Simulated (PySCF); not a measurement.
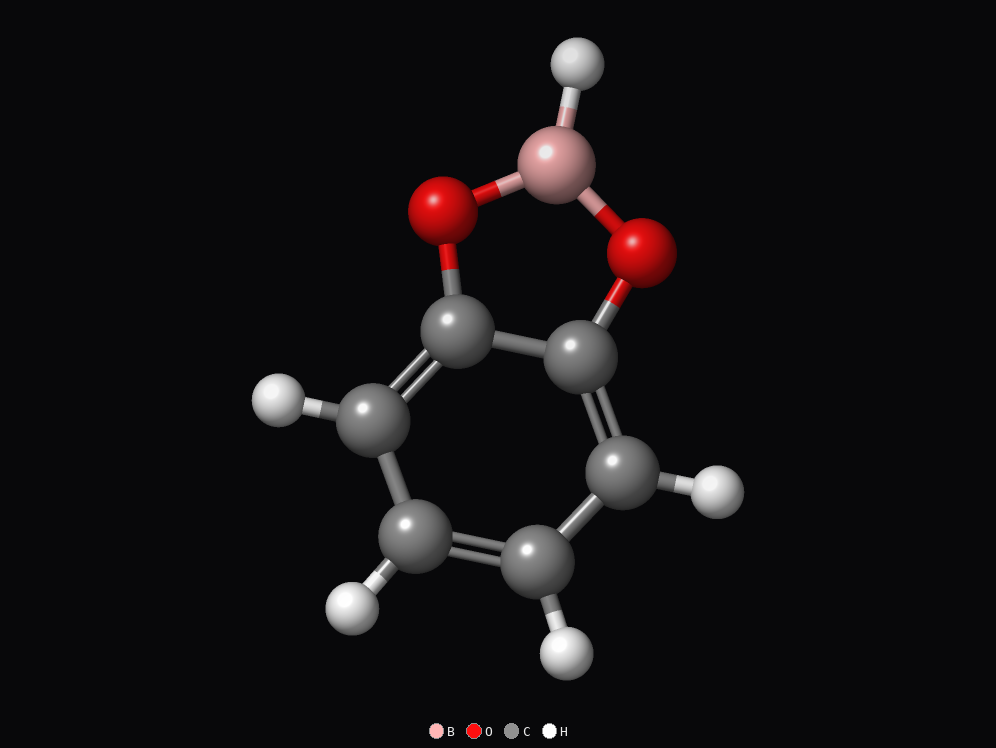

The geometry was computed by an optimisation with GFN2-xTB. No frequency run is at hand to confirm it as a minimum. Method: B3LYP/def2-SVPD, gas phase (PySCF 2.14.0). Excitations: vertical, linear response.

Q: Estimate the dipole moment.

A: 1.21 D.

Q: Estimate the brightest of the 8 lowest singlets.

A: 6.94 eV.

Q: What is the HOMO–LUMO gap?

A: 6.00 eV.

Q: Give the HOMO energy (Kohn–Sham orbital) at this level.

A: −6.79 eV.

The geometry is semi-empirical. Around B such bond lengths and angles can be off by a tenth of an ångström or more and by several degrees, and values that hang on the shape move with them.

Time and hardware: the TDDFT B3LYP/def2-SVPD run behind this (14 atoms in its input) took 39 s of wall time on one thread (processor not recorded).
